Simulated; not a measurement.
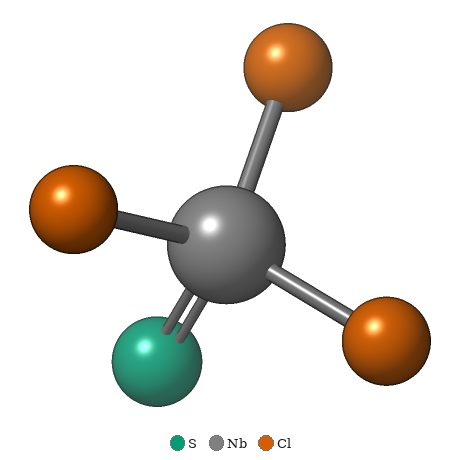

The structure as it stands in the input.

Input:

```yaml
crystal:
  periodic: [false, false, false]
  atoms:
    - {symbol: S, position_ang: [-0.659137, -0.199514, 1.987784]}
    - {symbol: Nb, position_ang: [0.010846, -0.014480, -0.010762]}
    - {symbol: Cl, position_ang: [1.835334, -1.326863, -0.262726]}
    - {symbol: Cl, position_ang: [-1.661077, -0.689592, -1.375881]}
    - {symbol: Cl, position_ang: [0.524034, 2.156949, -0.379814]}
basis:
  gaussian: {orbitals: def2-SVP}
hamiltonian: {xc: {name: BLYP}}
md: {timestep: 1 fs, n_steps: 50, ensemble: nvt_nose_hoover, temperature: 1500, initial_velocities: maxwell_boltzmann, seed: 835}
```

Command:

```sh
dft run in.yaml --threads 4 --pin off --events-out ev --progress --plain --max-ram 10444MiB
```

Result (its end):

```
mean field -49944.51021119 eV, -1835.4268966564 hartree, gradient 1.5e-5 eV, S^2 0.000000; 1 other end points of the search recorded, 0 dependent functions left out
the calculation of the forces begins
reference -49944.51062178 eV, -1835.4269117450 hartree; 40, 40 occupied and 63, 63 virtual orbitals, 1067 factors
md step    50: t =    50.00 fs  T =   572.9 K  F+E_penalty+E_count = -49944.51021119 eV  E_kin = 0.222145 eV  conserved = -49944.32101849 eV  (30 SCF iters)
Total energy: -49944.51062178 eV, -1835.4269117450 hartree
Atom 0 at    -0.713164    -0.401640     2.118172 Å, force     0.733850     0.768479    -2.009827 eV/Å
Atom 1 at     0.002287     0.051289     0.016932 Å, force    -1.558628     0.121205     0.668291 eV/Å
Atom 2 at     1.778338    -1.323640    -0.283859 Å, force     0.331683    -0.127036    -0.054433 eV/Å
Atom 3 at    -1.718392    -0.880018    -1.435782 Å, force     1.093789     0.772544     0.894287 eV/Å
Atom 4 at     0.709638     2.354585    -0.489279 Å, force    -0.600694    -1.535193     0.501682 eV/Å
Dipole moment:     0.119293    -0.035935    -0.083042 e Å
```

The run converged.

A run of the calculation behind this (5 atoms in its input) needed 60 s (wall time) on 4 threads of Arm Neoverse V2. The host was shared, so the time is rough. The program was a development build.
